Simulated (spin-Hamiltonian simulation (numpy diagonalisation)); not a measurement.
# Zero-field µSR signal of a muon near ¹H

Without an applied field, a muon's spin precesses in the fields of nearby nuclear moments. The curve is computed for a muon at rest with two ¹H nuclei 0.93 Å away that it sees at an angle of 144°, averaged over a powder.

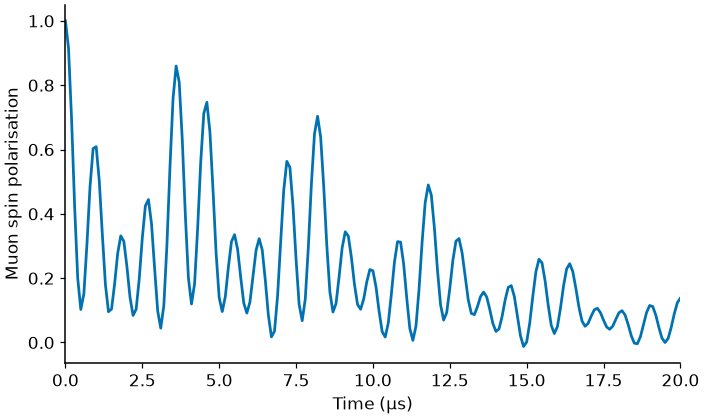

The polarisation first falls to 0.10 at 0.5 µs. The beat pattern contains several frequencies, the strongest near 1.10 and 0.84 MHz. They scale with the dipolar frequency (μ₀/4π) h γ_μ γ_n / r³, 0.471 MHz for the ¹H nuclei, and so with 1/r³: the signal measures the distance to them. For this arrangement of nuclei a share of 0.36 doesn't oscillate. The whole curve is multiplied by a slow Gaussian damping (0.097 µs⁻¹) that stands for all other nuclei, so it tends to zero at long times.
